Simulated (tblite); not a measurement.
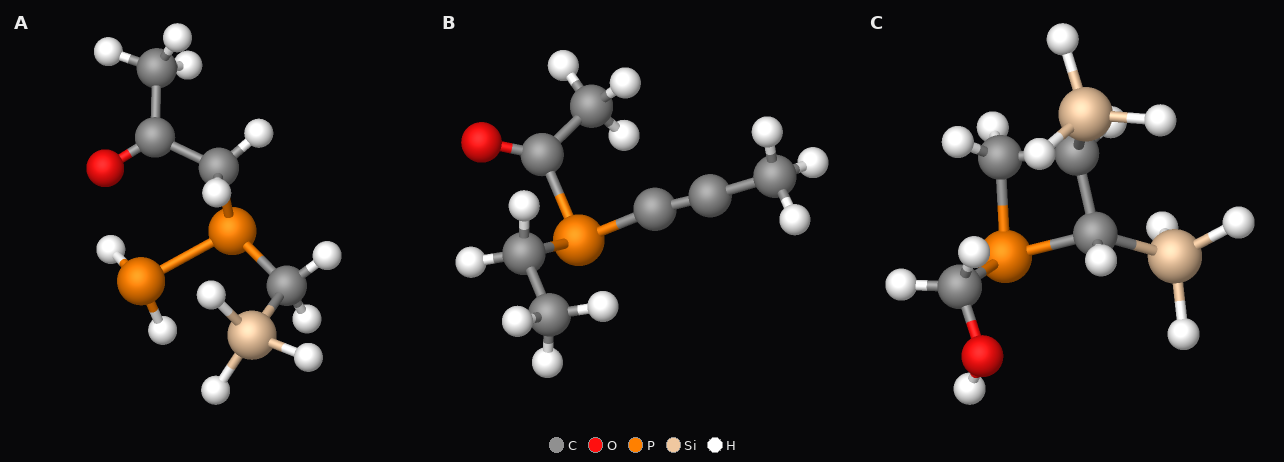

Simulated data, not a measurement (program: tblite).

```xyz
20
charge 0, multiplicity 1
C     3.1797   -0.6830   -0.6904
C     1.8775   -0.5588    0.0479
O     1.8186   -0.3190    1.2344
C     0.6378   -0.6797   -0.7749
P    -0.1457    1.0402   -0.7858
P    -0.1825    1.3199    1.3620
C    -1.9073    0.5382   -1.0786
Si   -2.8628   -0.3567    0.3174
H     3.2512   -1.6677   -1.1480
H     3.2072    0.0618   -1.4842
H     4.0159   -0.5312   -0.0134
H     0.8370   -0.9919   -1.8004
H    -0.0695   -1.3586   -0.2956
H     0.9868    2.0729    1.3912
H    -0.9548    2.4837    1.1934
H    -1.8973   -0.0613   -1.9928
H    -2.4347    1.4624   -1.3310
H    -4.0337   -0.9514   -0.3360
H    -2.0538   -1.4246    0.9113
H    -3.2748    0.6152    1.3284
```

### Which picture belongs to the input above?

A. The file holds C4H12OP2Si, `CC(=O)CP(P)C[SiH3]`.

Run times: 3 timed runs behind this (inputs of 20 to 21 atoms) needed 0.82 to 1.1 s of wall time each, on one thread of AMD EPYC 9R14 or Intel Xeon Platinum 8488C. The hosts were shared, so the times are rough.
